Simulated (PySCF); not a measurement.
## C₂N₂O₂Tl (charge +1): single-point calculation

System: C₂N₂O₂Tl, charge +1.
Method: RKS PBE, Tl def2-SVP with ECP60, N def2-SVP, C def2-SVP, O def2-SVP; non-relativistic Hamiltonian with a scalar-relativistic core potential; density fitting (PySCF 2.14.0).

It belongs to a series of runs on one base structure; here: grid = [30, 86].

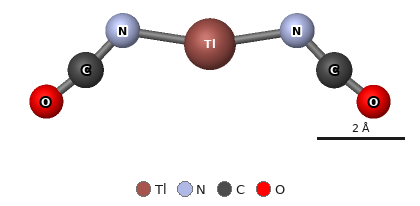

Figure 1. The input geometry (ball-and-stick view, seen on its broad side). Sticks mark near contacts. Bond lengths as drawn: C–N 1.25 Å, C–O 1.17 Å and N–Tl 2.04 Å.

Input file:
```python
mol = gto.M(atom='''
Tl     0.00000    -0.00000     1.21912
N      2.01654    -0.00000     1.53086
C      2.87506    -0.00000     0.61916
O      3.78579    -0.00000    -0.10758
N     -2.01654     0.00000     1.53086
C     -2.87506     0.00000     0.61916
O     -3.78579     0.00000    -0.10758''',
    basis={'Tl': 'def2-SVP', 'N': 'def2-SVP', 'C': 'def2-SVP', 'O': 'def2-SVP'},
    ecp={'Tl': 'def2-SVP'},
    charge=1, spin=0)
mf = dft.RKS(mol, xc='PBE')
mf.grids.atom_grid = (30, 86)  # f atoms: at least (60, 302), unpruned
mf = mf.density_fit()  # Tl def2-universal-JKFIT, N def2-universal-JKFIT, C def2-universal-JKFIT, O def2-universal-JKFIT
mf.conv_tol = 1e-08; mf.max_cycle = 55
mf.kernel(dm0)
```

The script is an equivalent of the set-up of the self-consistent field. The run itself was carried out by a driver, which started from the orbitals of the step before it where there was one and computed the further properties.

Launched with:
```bash
OMP_NUM_THREADS=2 python <driver script>
```

The program's output:
```
init E= -508.946483860769
  HOMO = -0.508993936901452  LUMO = -0.394645730702308  gap/eV = 3.11157
cycle= 1 E= -507.605041733321  delta_E= 1.34  |g|= 0.99  |ddm|= 3.68
  HOMO = -0.375122669182117  LUMO = -0.334862388946171  gap/eV = 1.09554
cycle= 2 E= -506.468334108396  delta_E= 1.14  |g|= 2.48  |ddm|= 2.74
  HOMO = -0.4552894286922  LUMO = -0.360296537812292  gap/eV = 2.58489
cycle= 3 E= -507.763420357754  delta_E= -1.3  |g|= 0.415  |ddm|= 2.22
  HOMO = -0.463213443006383  LUMO = -0.377009177168969  gap/eV = 2.34574
cycle= 4 E= -507.798934320739  delta_E= -0.0355  |g|= 0.197  |ddm|= 0.506
  HOMO = -0.459920935208699  LUMO = -0.378919010398594  gap/eV = 2.20417
cycle= 5 E= -507.805994861158  delta_E= -0.00706  |g|= 0.0618  |ddm|= 0.201
  HOMO = -0.462068475190522  LUMO = -0.377418456823865  gap/eV = 2.30344
cycle= 6 E= -507.807345809214  delta_E= -0.00135  |g|= 0.0176  |ddm|= 0.123
  HOMO = -0.460997506136823  LUMO = -0.376403168237132  gap/eV = 2.30193
cycle= 7 E= -507.807415288409  delta_E= -6.95e-05  |g|= 0.00239  |ddm|= 0.0154
  HOMO = -0.461124751543719  LUMO = -0.376455837286819  gap/eV = 2.30396
cycle= 8 E= -507.807416771442  delta_E= -1.48e-06  |g|= 0.000622  |ddm|= 0.00401
  HOMO = -0.461114932068426  LUMO = -0.376453299125554  gap/eV = 2.30376
cycle= 9 E= -507.807416890638  delta_E= -1.19e-07  |g|= 4.62e-05  |ddm|= 0.000842
  HOMO = -0.461116925567217  LUMO = -0.376456872083178  gap/eV = 2.30372
cycle= 10 E= -507.807416891079  delta_E= -4.4e-10  |g|= 8.04e-06  |ddm|= 5.83e-05
  HOMO = -0.461116811990374  LUMO = -0.376456030984521  gap/eV = 2.30374
```

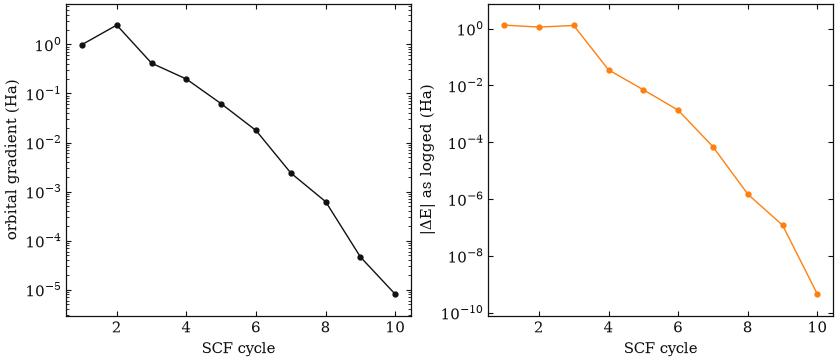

Figure 2. Convergence of the self-consistent field: orbital gradient and size of the energy change against the SCF cycle. The residual comes down, with one marked jump up, by a factor of about 2.5, at step 2.

```
Extra cycle  E= -507.807416890945  delta_E= 1.34e-10  |g|= 2.71e-05  |ddm|= 2.72e-05
converged SCF energy = -507.807416890945
```

Key numbers:

```json
{"quantity": "outcome", "value": "converged"}
{"quantity": "total energy", "value": "−507.807417 hartree"}
{"quantity": "HOMO", "value": "−12.55 eV"}
{"quantity": "LUMO", "value": "−10.24 eV"}
{"quantity": "largest force (length of the vector)", "value": "0.171 eV/Å"}
{"quantity": "hardware", "value": "2 threads of Arm Neoverse V1, 24 GiB of memory available, shared host"}
{"quantity": "wall time", "value": "3.6 s (CPU time 7.2 s)"}
{"quantity": "peak memory", "value": "1.7 GiB"}
```

Remarks:

Settings chosen away from the usual ones: grid = [30, 86]. These settings are looser than, or depart from, a standard set-up, so the numbers are not reference values for this system.
